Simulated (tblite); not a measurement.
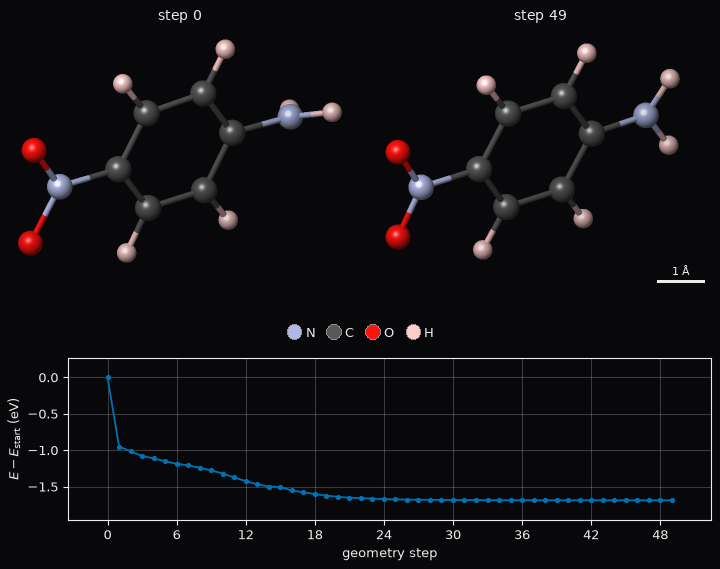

First and last geometry of a relaxation of C6H6N2O2, with the history of the run. Style: ball-and-stick. Shown at a tilt.

Computed with GFN2-xTB geometry optimisation, gas phase in tblite 0.8.0. 

> What do the curves and the structures tell?

It converged. After 49 geometry steps the energy has fallen by 1.686 eV. The atom that moves furthest after the best rigid fit is an H atom (0.96 Å). Largest moves by element: H 0.96 Å, O 0.21 Å, N 0.10 Å, C 0.09 Å. Some distances before and after: N–O 1.395 → 1.218 Å, C–N 1.429 → 1.357 Å, H–N 1.070 → 1.004 Å, N–O 1.268 → 1.218 Å. Bond angles that change, for instance: O–N–O 119.3° → 124.1°, C–C–C 123.1° → 119.8°, C–C–H 123.3° → 120.2°. Among other motions, torsion angles change about C–N by about 65°.
